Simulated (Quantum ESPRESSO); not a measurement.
# Hf (P6_3/mmc): coupling and resistivity with EPW, part 2 of 4

Aim: the electron–phonon coupling and the phonon-limited resistivity of Hf (P6_3/mmc), by Wannier interpolation to fine meshes.

Quantum ESPRESSO 7.5; DFT LDA, scalar-relativistic, plane waves, PseudoDojo 0.4.1 norm-conserving pseudopotentials.

So far. Step 3 (Ground state): The Fermi level lies at 15.70 eV and the pressure is -0.0060 GPa. Step 4 (Phonons on the coarse mesh): The lowest mode off the zone centre lies at 51.3 cm⁻¹ and the highest of all solved modes at 163 cm⁻¹, so the solved wavevectors are stable. The acoustic modes at the centre lie within 3.8 cm⁻¹ of zero before the sum rule is imposed.

**5. Bands for the check**

Bands on a path serve later as the test of the Wannier interpolation; inside the frozen window, points that lie on the coarse mesh match by construction, and those between them test it.

The input, bands.in:

```
 &control
    calculation='bands',
    prefix='x',
    outdir='./tmp',
    pseudo_dir='./pseudo',
    verbosity='high',
 /
 &system
    ibrav=0,
    nat=2,
    ntyp=1,
    ecutwfc=58.0,
    occupations='smearing',
    smearing='mv',
    degauss=0.02,
    nbnd=54,
 /
 &electrons
    conv_thr=1.0d-10,
 /
ATOMIC_SPECIES
 Hf    178.4900  Hf.upf
CELL_PARAMETERS angstrom
     3.107729500    0.000000000    0.000000000
    -1.553864700    2.691372700    0.000000000
     0.000000000    0.000000000    4.916484800
ATOMIC_POSITIONS crystal
 Hf     0.333333300   0.666666700   0.250000000
 Hf     0.666666700   0.333333300   0.750000000
K_POINTS crystal
44
 0.00000000 0.00000000 0.00000000 0.02272727
 0.05000000 0.00000000 0.00000000 0.02272727
 0.10000000 0.00000000 0.00000000 0.02272727
 0.15000000 0.00000000 0.00000000 0.02272727
[the list of k-points goes on]
```

The run is started by

```
$ OMP_NUM_THREADS=1 mpirun -n 8 pw.x -nk 8 -in bands.in > bands.out
```

Output:

```text
[banner, memory and clock lines left out]
[...]
number of Kohn-Sham states=           54
```

The job ended after 8.8 s (8 MPI ranks of Arm Neoverse V2, shared host; 69 s of CPU time).

**6. States on the coarse mesh**

Wannier functions need the states on a full uniform k mesh, and the couplings need it to be a multiple of the q mesh.

The input, nscf.in:

```
 &control
    calculation='nscf',
    prefix='x',
    outdir='./tmp',
    pseudo_dir='./pseudo',
    verbosity='high',
 /
 &system
    ibrav=0,
    nat=2,
    ntyp=1,
    ecutwfc=58.0,
    occupations='smearing',
    smearing='mv',
    degauss=0.02,
    nbnd=54,
 /
 &electrons
    conv_thr=1.0d-11,
 /
ATOMIC_SPECIES
 Hf    178.4900  Hf.upf
CELL_PARAMETERS angstrom
     3.107729500    0.000000000    0.000000000
    -1.553864700    2.691372700    0.000000000
     0.000000000    0.000000000    4.916484800
ATOMIC_POSITIONS crystal
 Hf     0.333333300   0.666666700   0.250000000
 Hf     0.666666700   0.333333300   0.750000000
K_POINTS crystal
486
 0.00000000 0.00000000 0.00000000 0.00205761
 0.00000000 0.00000000 0.16666667 0.00205761
 0.00000000 0.00000000 0.33333333 0.00205761
 0.00000000 0.00000000 0.50000000 0.00205761
[the list of k-points goes on]
```

The run is started by

```
$ OMP_NUM_THREADS=1 mpirun -n 8 pw.x -nk 8 -in nscf.in > nscf.out
```

Output:

```text
[banner, memory and clock lines left out]
[...]
number of Kohn-Sham states=           54
     the Fermi energy is    15.6973 ev
```

Elapsed: 98 s, on 8 MPI ranks.

**7. Wannier functions and couplings**

Projections Hf s, p, d start 18 Wannier functions; states up to 2.5 eV over the Fermi level are frozen, and the projected functions are kept without the localisation step. Hamiltonian, force constants and couplings go to real space.

The input, epw1.in:

```
--
 &inputepw
    prefix='x',
    outdir='./tmp',
    dvscf_dir='./save',
    elph=.true.,
    etf_mem=1,
    nbndsub=18,
    bands_skipped='exclude_bands = 1-8',
    use_ws=.true.,
    vme='wannier',
    asr_typ='crystal',
    nk1=9,
    nk2=9,
    nk3=6,
    nq1=3,
    nq2=3,
    nq3=2,
    amass(1)=178.49,
    epwwrite=.true.,
    epwread=.false.,
    wannierize=.true.,
    num_iter=0,
    dis_win_max=55.7,
    dis_froz_max=18.197,
    proj(1)='Hf:s;p;d',
    wdata(1)='dis_num_iter = 600',
    wdata(2)='guiding_centres = .true.',
    wdata(3)='num_print_cycles = 50',
    wdata(4)='dis_mix_ratio = 0.7',
    band_plot=.true.,
    filkf='path.dat',
    filqf='path.dat',
    fsthick=100.0,
    efermi_read=.true.,
    fermi_energy=15.6973,
 /
```

The run is started by

```
$ OMP_NUM_THREADS=1 mpirun -n 8 epw.x -nk 8 -in epw1.in > epw1.out
```

Output:

```text
[the first part of the log is left out]
     Number of WS vectors for phonons       47
     Number of WS vectors for electron-phonon       47
     Maximum number of cores for efficient parallelization       94
     Inside velocity step 1
     Velocity matrix elements calculated
     Writing Hamiltonian, Dynamical matrix and EP vertex in Wann rep to file
     ===================================================================
     Memory usage:  VmHWM =       530Mb
                   VmPeak =      1016Mb
     ===================================================================
     Using q-mesh file: path.dat
     WARNING: q-point weigths do not add up to 1 [loadqmesh_serial]
     Size of q point mesh for interpolation:         44
     Using k-mesh file: path.dat
     WARNING: k-point weigths do not add up to 1 [loadkmesh_para]
     Size of k point mesh for interpolation:         44
     Fermi energy coarse grid =  15.697329 eV
     ===================================================================
     Fermi energy is read from the input file: Ef =  15.697300 eV
     ===================================================================
     Skipping    8 occupied bands:
     The Fermi level will be determined with   8.00000 electrons
              ibndmin =     1  ebndmin =     8.068 eV
              ibndmax =    18  ebndmax =    41.991 eV
     Number of ep-matrix elements per pool :        11664 ~=   91.12 Kb (@ 8 bytes/ DP)
     We only need to compute       44 q-points
     ===================================================================
     Memory usage:  VmHWM =       530Mb
                   VmPeak =      1016Mb
     ===================================================================
```

The job ended after 9.6 min (8 MPI ranks).

This step gave:

| Property | Result |
| --- | --- |
| r.m.s. error of the interpolated bands from 2 eV under to 1 eV over the Fermi level | 4.1 meV |
| largest error in that range | 18 meV |
| lowest frequency on the path | 0 cm⁻¹ |

The electronic bands at the labelled points (eV, zero at the Fermi level; # counts the bands kept):

| point | #1 | #2 | #3 | #4 | #5 | #6 | #7 | #8 |
| --- | --- | --- | --- | --- | --- | --- | --- | --- |
| Γ | -7.63 | -3.98 | 1.09 | 1.14 | 1.14 | 1.46 | 2.06 | 2.06 |
| M | -3.49 | -3.07 | -2.49 | -0.57 | 0.71 | 0.98 | 1.82 | 6.40 |
| K | -2.46 | -1.81 | -1.81 | -1.43 | 0.38 | 0.38 | 2.21 | 5.64 |
| Γ | -7.63 | -3.98 | 1.09 | 1.14 | 1.14 | 1.46 | 2.06 | 2.06 |
| A | -5.50 | -5.50 | 0.13 | 0.13 | 1.02 | 1.02 | 1.02 | 1.02 |
| L | -3.68 | -3.68 | -1.15 | -1.15 | 1.57 | 1.57 | 2.79 | 2.79 |

The same for Wannier interpolation:

| point | #1 | #2 | #3 | #4 | #5 | #6 | #7 | #8 |
| --- | --- | --- | --- | --- | --- | --- | --- | --- |
| Γ | -7.63 | -3.98 | 1.09 | 1.14 | 1.14 | 1.46 | 2.06 | 2.06 |
| M | -3.50 | -3.07 | -2.50 | -0.55 | 0.71 | 0.97 | 1.83 | 6.43 |
| K | -2.46 | -1.81 | -1.81 | -1.43 | 0.38 | 0.38 | 2.21 | 5.68 |
| Γ | -7.63 | -3.98 | 1.09 | 1.14 | 1.14 | 1.46 | 2.06 | 2.06 |
| A | -5.50 | -5.50 | 0.13 | 0.13 | 1.02 | 1.02 | 1.02 | 1.02 |
| L | -3.68 | -3.68 | -1.16 | -1.16 | 1.58 | 1.58 | 2.81 | 2.81 |

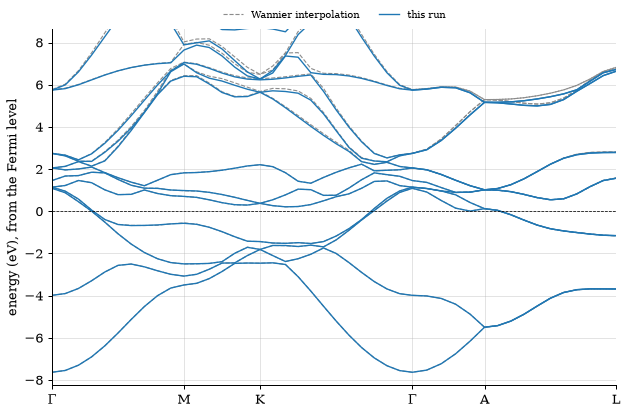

Electronic bands along the path; dashed: Wannier interpolation.

The phonon branches at the labelled points (cm⁻¹):

| point | branch 1 | branch 2 | branch 3 | branch 4 | branch 5 | branch 6 |
| --- | --- | --- | --- | --- | --- | --- |
| Γ | 0 | 0 | 0 | 71 | 71 | 120 |
| M | 59 | 81 | 122 | 129 | 139 | 148 |
| K | 103 | 103 | 115 | 117 | 117 | 163 |
| Γ | 0 | 0 | 0 | 71 | 71 | 120 |
| A | 51 | 51 | 51 | 51 | 111 | 111 |
| L | 98 | 98 | 100 | 100 | 159 | 159 |

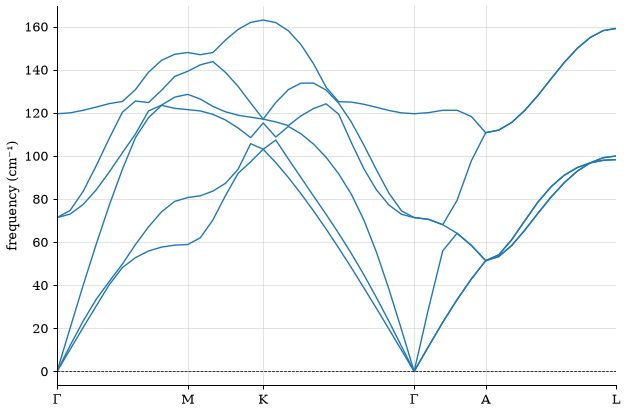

Phonon branches along the path.

Near the Fermi level the interpolated bands miss those of pw.x by 4 meV r.m.s. and 18 meV at most, each level matched to the nearest interpolated one; the r.m.s. value is under the 60 meV set for going on.

**8. Coupling and Tc: fine k 16×16×8, q 8×8×4, width 0.15 eV, window 0.61 eV**

The couplings are interpolated to a fine mesh near the Fermi level; their sum gives α²F and λ, and the linearised gap equation gives Tc.

The input, a2f-1.in:

```
--
 &inputepw
    prefix='x',
    outdir='./tmp',
    dvscf_dir='./save',
    elph=.true.,
    etf_mem=1,
    nbndsub=18,
    bands_skipped='exclude_bands = 1-8',
    use_ws=.true.,
    vme='wannier',
    asr_typ='crystal',
    nk1=9,
    nk2=9,
    nk3=6,
    nq1=3,
    nq2=3,
    nq3=2,
    amass(1)=178.49,
    epwwrite=.false.,
    epwread=.true.,
    wannierize=.false.,
    nkf1=16,
    nkf2=16,
    nkf3=8,
    nqf1=8,
    nqf2=8,
    nqf3=4,
    mp_mesh_k=.true.,
    ephwrite=.true.,
    eliashberg=.true.,
    liso=.true.,
    limag=.true.,
    tc_linear=.true.,
    tc_linear_solver='lapack',
    fsthick=0.61,
    degaussw=0.15,
    degaussq=0.5,
    nqstep=500,
    muc=0.13,
    wscut=0.3,
    nsiter=500,
    nstemp=7,
    temps=0.5 1.0 2.0 4.0 8.0 16.0 32.0,
 /
```

The run is started by

```
$ OMP_NUM_THREADS=1 mpirun -n 8 epw.x -nk 8 -in a2f-1.in > a2f-1.out
```

Output:

```text
[the first part of the log is left out]
            Electron smearing (eV) =    0.150000000000000D+00
                 Fermi window (eV) =    0.610000000000000D+00
     Finish writing .ephmat files
     ===================================================================
     Memory usage:  VmHWM =       137Mb
                   VmPeak =       605Mb
     ===================================================================
     Finish writing dos file x.dos
     Finish writing phdos files x.phdos and x.phdos_proj
     ===================================================================
     Solve isotropic Eliashberg equations
     ===================================================================
     Finish reading freq file
                  Fermi level (eV) =     1.5729726371E+01
     DOS(states/spin/eV/Unit Cell) =     7.3830209818E-01
            Electron smearing (eV) =     1.5000000000E-01
                 Fermi window (eV) =     6.1000000000E-01
     Nr irreducible k-points within the Fermi shell =       110 out of       150
           3 bands within the Fermi window
     Finish reading egnv file
     Max nr of q-points =       206
     Finish reading ikmap files
     Start reading .ephmat files
     Finish reading .ephmat files
     a2f file is not found to estimate initial gap: calculating a2f files
     Finish reading a2f file
     Electron-phonon coupling strength =    0.6736713
     Estimated Tc using McMillan expression =   2.9689 K for muc =   0.1300
     Estimated Tc using Allen-Dynes modified McMillan expression =   3.0572 K
     Estimated Tc using SISSO machine learning model =   3.0056 K
     Estimated w_log =  10.7612 meV
     Estimated BCS superconducting gap using McMillan Tc =   0.4503 meV
     WARNING WARNING WARNING
     The code may crash since tempsmax =   32.000 K is larger than McMillan Tc =     2.969 K
     Start: Solving (isotropic) linearized Eliashberg equation with solver = lapack
     For the first Temp.    0.50  K
       Total number of frequency points nsiw(     1) =   1108
       Cutoff frequency wscut =     0.3001
     Superconducting transition temp. Tc is the one which has Max. eigenvalue close to 1
      -----------------------------------------------------------------
             Temp.       Max.         nsiw     wscut    Nr. of iters
             (K)       eigenvalue    (itemp)   (eV)      to Converge
      -----------------------------------------------------------------
             0.50      2.1028116     1108      0.3001        1
             1.00      1.7361108      554      0.3002        1
             2.00      1.3732393      277      0.3005        1
             4.00      1.0163109      139      0.3021        1
             8.00      0.6688023       69      0.3010        1
            16.00      0.3491307       35      0.3075        1
            32.00      0.1183634       17      0.3032        1
      -----------------------------------------------------------------
     Finish: Solving (isotropic) linearized Eliashberg equation
```

Wall time 77 s (8 MPI ranks); 10 min of CPU time.

This step gave:

```
electron-phonon coupling constant                   : 0.6737
logarithmic mean frequency weighted by the coupling : 10.76 meV
density of states at the Fermi level                : 0.7383 states/eV a spin and cell
Fermi level on the fine mesh                        : 15.73 eV
```

Table of a2F by phonon energy; read off at these points:

| phonon energy (meV) | a2F |
| --- | --- |
| 1.0 | 0 |
| 2.0 | 1.5e-4 |
| 3.0 | 0.0208 |
| 4.0 | 0.00680 |
| 5.0 | 0.0277 |
| 6.0 | 0.0676 |
| 7.0 | 0.148 |
| 8.0 | 0.338 |
| 8.8 | 0.521 |
| 9.0 | 0.503 |
| 10.0 | 0.380 |
| 11.0 | 0.172 |
| 12.0 | 0.192 |
| 12.5 | 0.233 |
| 13.0 | 0.193 |
| 14.0 | 0.197 |
| 14.8 | 0.453 |
| 15.0 | 0.426 |
| 16.0 | 0.307 |
| 17.0 | 0.248 |
| 18.0 | 0.351 |
| 19.0 | 0.266 |
| 20.0 | 0.0293 |
| 21.0 | 1.8e-4 |

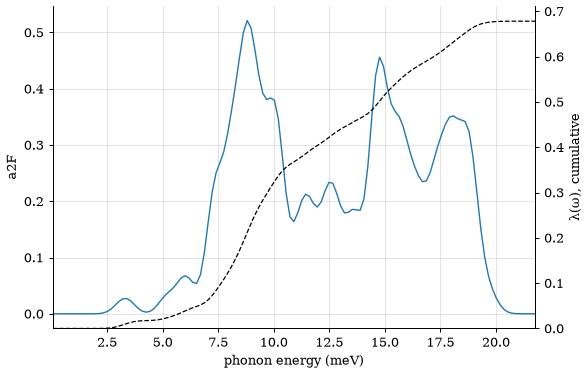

A2F against phonon energy. The dashed line is the running λ.

λ = 0.674 and ħω_log = 10.8 meV. The eigenvalue passes 1 near 4.1 K.

**9. Resistivity: fine k 20×20×10, q 10×10×5, adaptive width, window 0.32 eV**

The Boltzmann equation is solved by iteration on a fine mesh; only states within the window around the Fermi level enter.

The input, bte-1.in:

```
--
 &inputepw
    prefix='x',
    outdir='./tmp',
    dvscf_dir='./save',
    elph=.true.,
    etf_mem=1,
    nbndsub=18,
    bands_skipped='exclude_bands = 1-8',
    use_ws=.true.,
    vme='wannier',
    asr_typ='crystal',
    nk1=9,
    nk2=9,
    nk3=6,
    nq1=3,
    nq2=3,
    nq3=2,
    amass(1)=178.49,
    epwwrite=.false.,
    epwread=.true.,
    wannierize=.false.,
    nkf1=20,
    nkf2=20,
    nkf3=10,
    nqf1=10,
    nqf2=10,
    nqf3=5,
    mp_mesh_k=.true.,
    scattering=.true.,
    iterative_bte=.true.,
    epmatkqread=.false.,
    assume_metal=.true.,
    int_mob=.false.,
    carrier=.false.,
    ngaussw=-99,
    mob_maxiter=200,
    broyden_beta=0.7,
    fsthick=0.32,
    degaussw=0.0,
    nstemp=6,
    temps=150 200 273 300 400 500,
    restart=.false.,
    selecqread=.false.,
 /
```

The run is started by

```
$ OMP_NUM_THREADS=1 mpirun -n 8 epw.x -nk 8 -in bte-1.in > bte-1.out
```

Output:

```text
[banners, grids, parts of the stress and lines that vanish by symmetry left out]
[the first part of the log is left out]
     =============================================================================================
     Start solving iterative Boltzmann Transport Equation
     =============================================================================================
     Iteration number:         1
     =============================================================================================
       Temp     Fermi        DOS        Population SR                 Conductivity
        [K]      [eV]    [states/Ry] [carriers per cell]               [Ohm.cm]^-1
     =============================================================================================
      150.000  15.7179   0.19442E+01   0.55511E-16    0.745883E+05   -0.138569E-02    0.000000E+00
                                       0.24851E-16   -0.138569E-02    0.745883E+05   -0.104603E-15
                                       0.00000E+00    0.000000E+00    0.474323E-17    0.420947E+05
      200.000  15.7177   0.17568E+01  -0.81879E-14    0.573354E+05   -0.106517E-02    0.000000E+00
                                       0.35697E-14   -0.106517E-02    0.573354E+05   -0.747326E-16
                                       0.00000E+00    0.000000E+00    0.406913E-17    0.373939E+05
      273.000  15.7174   0.12239E+01   0.48850E-14    0.411362E+05   -0.764223E-03    0.000000E+00
                                       0.55176E-17   -0.764223E-03    0.411362E+05   -0.470868E-16
                                       0.00000E+00    0.000000E+00    0.282636E-17    0.303740E+05
      300.000  15.7172   0.10249E+01  -0.33307E-14    0.370072E+05   -0.687516E-03    0.000000E+00
                                      -0.32588E-17   -0.687516E-03    0.370072E+05   -0.406724E-16
                                       0.00000E+00    0.000000E+00    0.229344E-17    0.280427E+05
      400.000  15.7162   0.41257E+00   0.12629E-14    0.266123E+05   -0.494400E-03    0.000000E+00
                                       0.89422E-15   -0.494400E-03    0.266123E+05   -0.266322E-16
                                       0.00000E+00    0.000000E+00   -0.853010E-19    0.210463E+05
      500.000  15.7147   0.10050E+00   0.10339E-14    0.205769E+05   -0.382276E-03    0.000000E+00
                                       0.88767E-15   -0.382276E-03    0.205769E+05   -0.200746E-16
                                       0.00000E+00    0.000000E+00   -0.263834E-17    0.162780E+05
                                                      0.745883E+05    Max error
     [...]
     Iteration number:        20
     =============================================================================================
       Temp     Fermi        DOS        Population SR                 Conductivity
        [K]      [eV]    [states/Ry] [carriers per cell]               [Ohm.cm]^-1
     =============================================================================================
      150.000  15.7179   0.19442E+01  -0.12490E-13    0.753639E+05   -0.140010E-02    0.000000E+00
                                       0.70918E-14   -0.140010E-02    0.753639E+05   -0.906639E-16
                                       0.00000E+00    0.000000E+00    0.429850E-17    0.425308E+05
      200.000  15.7177   0.17568E+01   0.24702E-14    0.579162E+05   -0.107596E-02    0.000000E+00
[...]
273.000  15.7174   0.12239E+01   0.55372E-14    0.415507E+05   -0.771924E-03    0.000000E+00
[...]
0.00000E+00    0.000000E+00    0.258943E-17    0.306682E+05
      300.000  15.7172   0.10249E+01   0.12212E-14    0.373817E+05   -0.694472E-03    0.000000E+00
                                      -0.17645E-14   -0.694472E-03    0.373817E+05   -0.364719E-16
                                       0.00000E+00    0.000000E+00    0.207716E-17    0.283102E+05
      400.000  15.7162   0.41257E+00   0.94369E-15    0.268901E+05   -0.499562E-03    0.000000E+00
                                      -0.34309E-17   -0.499562E-03    0.268901E+05   -0.290319E-16
                                       0.00000E+00    0.000000E+00   -0.266447E-18    0.212390E+05
      500.000  15.7147   0.10050E+00   0.72858E-15    0.208023E+05   -0.386462E-03    0.000000E+00
                                       0.54102E-17   -0.386462E-03    0.208023E+05   -0.140359E-16
                                       0.00000E+00    0.000000E+00   -0.280928E-17    0.164237E+05
                                                      0.698128E-06    Max error
```

Elapsed: 95 s, on 8 MPI ranks; 13 min of CPU time.

Numbers from this step:

| Property | Result |
| --- | --- |
| iterations | 20 |
| resistivity at 300 K | 29.61 μΩ cm |

Resistivity, by row:

| T (K) | rho_xx (μΩ cm) | rho_yy | rho_zz | relaxation-time approximation, mean of the axes (μΩ cm) |
| --- | --- | --- | --- | --- |
| 150 | 13.27 | 13.27 | 23.51 | 15.87 |
| 200 | 17.27 | 17.27 | 26.47 | 19.4 |
| 273 | 24.07 | 24.07 | 32.61 | 25.7 |
| 300 | 26.75 | 26.75 | 35.32 | 28.28 |
| 400 | 37.19 | 37.19 | 47.08 | 38.65 |
| 500 | 48.07 | 48.07 | 60.89 | 49.92 |

ρ(300 K) = 29.6 μΩ cm, mean of the axes; the relaxation-time start gave 28.3. One mesh does not show convergence. The largest adaptive width printed is 0.30 eV, against a window of 0.32 eV outside which no state is counted.

[end of part 2 of 4]

[The logs of pw.x and epw.x are selected lines.]

[Logs are printed without paths, hosts, clocks, repeated set-up lines and the standing remarks that a program may print on its own settings, such as how far it seeks lower states.]

[Hosts, paths, dates, database ids (printed as entryN), source tags and the programs' standing remarks are cut or masked in the printed files.]
